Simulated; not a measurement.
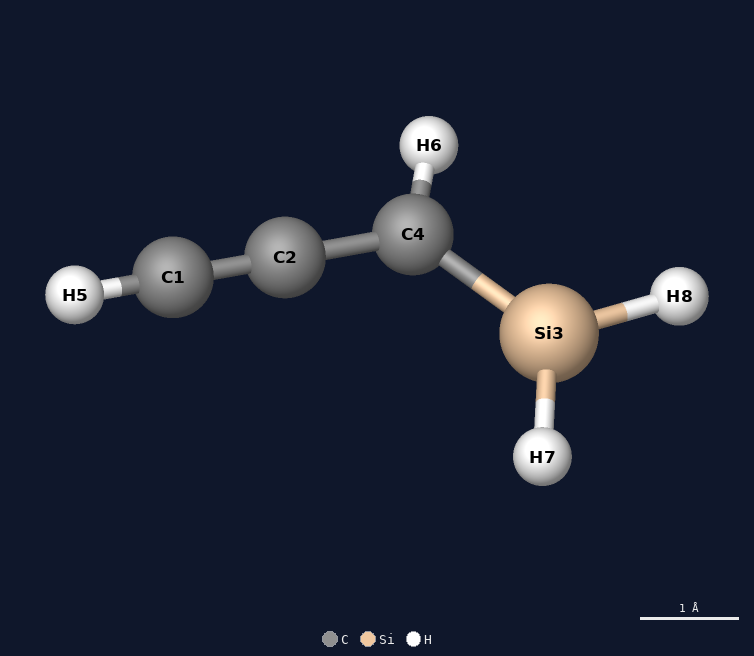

Numbered structure. Computed geometry: PBE-D4/def2-SVP optimisation. No frequency run is at hand to confirm it as a minimum.

What are the angles C2–C1–H5, C1–C2–C4, C4–Si3–H7, C4–Si3–H8, H7–Si3–H8, C2–C4–Si3, C2–C4–H6, Si3–C4–H6?

| angle | degrees |
| --- | --- |
| C2–C1–H5 | 179.9 |
| C1–C2–C4 | 179.9 |
| C4–Si3–H7 | 122.7 |
| C4–Si3–H8 | 120.1 |
| H7–Si3–H8 | 117.1 |
| C2–C4–Si3 | 126.1 |
| C2–C4–H6 | 117.2 |
| Si3–C4–H6 | 116.7 |

Cost: the run behind this (8 atoms in its input) took 9 s of wall time on 2 threads of Arm Neoverse V2. The host was shared, and the program was a development build.
